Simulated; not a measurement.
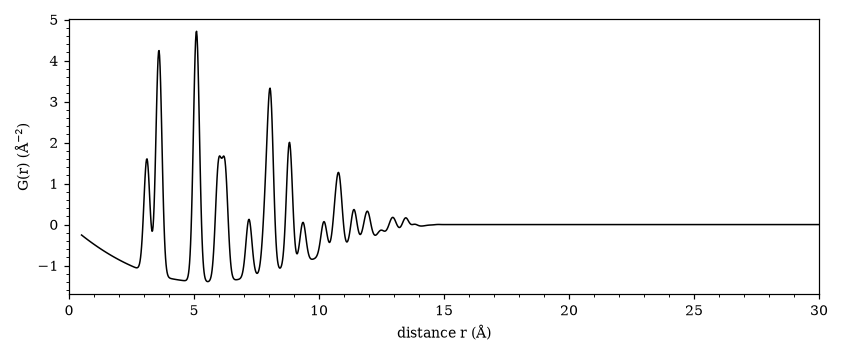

Computed X-ray G(r), with each pair weighted by the product of the atomic numbers (X-ray weights at Q = 0) and a uniform peak width σ = 0.12 Å, for spherical particles of CmP with the bulk structure: the bulk G(r) is multiplied by the envelope of a sphere of diameter D, 1 − 3r/2D + r³/2D³, with no surface relaxation. The number density is 0.0427 atoms per Å³. Basis of the simulation: the input geometry of an electronic-structure calculation (not necessarily at equilibrium); the starting structure was generated, so it need not be a known form of this composition.

**Estimate the particle diameter.**

About 15 Å (1.5 nm): the signal vanishes at r = D, fading from view somewhat earlier.

**Roughly how many atoms does one particle hold?**

About 75 (number density 0.0427 Å⁻³ times πD³/6).

Time and hardware: the PBEsol single point behind this (2 atoms in its input) took 16 s (wall time) on 4 threads (processor not recorded). The program was a development build.
